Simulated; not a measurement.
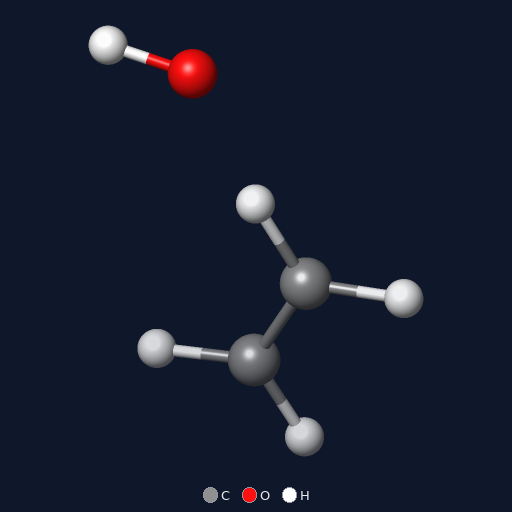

Figure made from data computed with an electronic-structure code.

A ball-and-stick model of a molecule. Every bond is drawn as one stick, whatever its order.

The species has charge −1 and is a spin singlet.

Identify the structure.

It has 8 atoms: 2 carbon, 5 hydrogen and 1 oxygen (C₂H₅O⁻). Judged by distances it falls into 2 fragments: C2H4, HO. All atoms lie on one plane. Coordination: 2 C trigonal planar.

Time and hardware: the PBE0-D4/def2-TZVPD run behind this (8 atoms in its input) took 21 s of wall time on 2 threads of Arm Neoverse V1. The host was shared, and the program was a development build.
